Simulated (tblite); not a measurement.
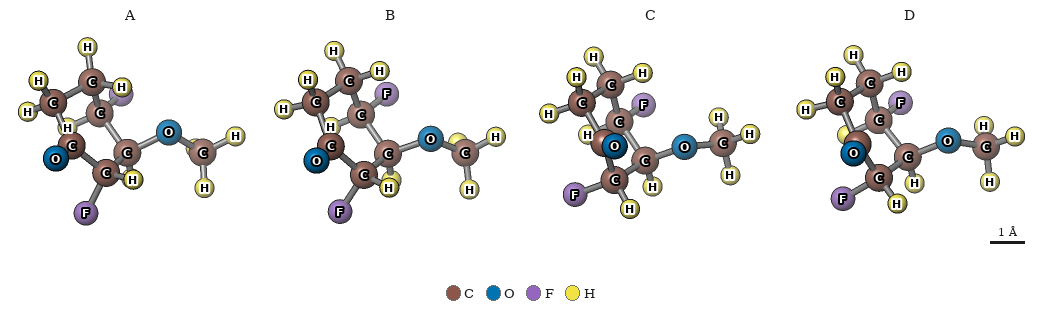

4 geometries from one relaxation of C$_{7}$H$_{10}$F$_{2}$O$_{2}$, in shuffled order. The picture is a ball-and-stick view, seen at a tilt.

Level of theory: GFN2-xTB geometry optimisation, gas phase (tblite). 

Question: Put them in the order of the run, from the start to the converged end.

Answer: A, B, D, C. They are steps 0, 34, 51, 95, at +0.956 eV, +0.233 eV, +0.095 eV relative to the last. The largest move after the best rigid fit is that of an O atom, 1.24 Å. By element the largest moves are O 1.24 Å, H 1.19 Å, F 1.14 Å, C 0.44 Å. Near-neighbour distances that change, for instance: C–C 1.475 → 1.534 Å, C–C 1.491 → 1.539 Å, C–H 1.127 → 1.092 Å, C–F 1.347 → 1.381 Å. Among the angles between lasting bonds that change: C–C–C 124.1° → 112.7°, O–C–C 102.5° → 113.5°, C–C–O 116.5° → 125.1°. Groups turn about C–C by about 55°, C–C by about 40°, C–O by about 35°. Over 95 geometry steps the energy falls by 0.956 eV. The run took 0.82 s on 1 thread of Arm Neoverse V1, with other jobs on the host.
